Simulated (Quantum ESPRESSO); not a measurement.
# Energy and gap at +3 % biaxial strain: 1T-PdTe2, 1 layer

How the rows were computed: Quantum ESPRESSO 7.5 driven by ASE, PBE, GBRV ultrasoft, ESM (bc1); atomic heights clamped; cell area 14.071 Å² at zero strain.

| strain (%) | energy (meV a cell) | gap on the mesh (eV) |
| --- | --- | --- |
| −3 | 127.56 | 0.102 |
| −1.5 | 37.65 | 0.217 |
| 0 | 0.00 | 0.318 |
| +1.5 | 8.21 | 0.362 |

One more run was made and is withheld. What are energy and gap at +3 %, and how stiff is the sheet?

**Fit.** About zero, E'' = (37.65 + 8.21 − 2 × 0.00)/1.5² = 20.38 meV per %² and E' = (8.21 − 37.65)/3 = −9.81 meV per %. With E = A K ε², where K = (C11 + C22)/2 + C12 (C11 + C12 for a hexagonal sheet), K = 20.38 × 10/(2 × 14.071) × 16.02 = 116 N/m. The parabola gives E(+3 %) = 0.00 + 3 × (−9.81) + 4.5 × 20.38 = 62.3 meV. Continuing the last slope, the gap is 2 × 0.362 − 0.318 = 0.406 eV.

What the calculation gave: E = 56.3 meV and the gap 0.390 eV. The parabola misses by +6.0 meV, too high, since bonds soften under tension. The gap's line misses by +0.016 eV.

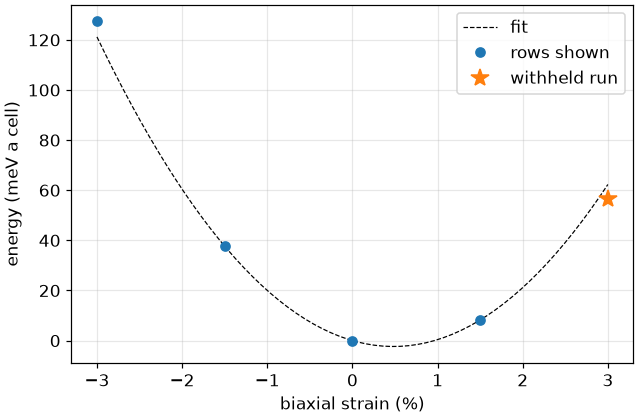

The rows shown, the fit and the withheld run.

**Limits.** Clamped heights stiffen sheets with several planes. Semilocal gap, no spin-orbit coupling.

Cost of the run (Quantum ESPRESSO, whole script of 5 runs, PBE, Te2Pd, k-mesh 12×12×1, cutoff 40 Ry): 2.8 min of wall time on 4 MPI ranks of Arm Neoverse V2, shared host.
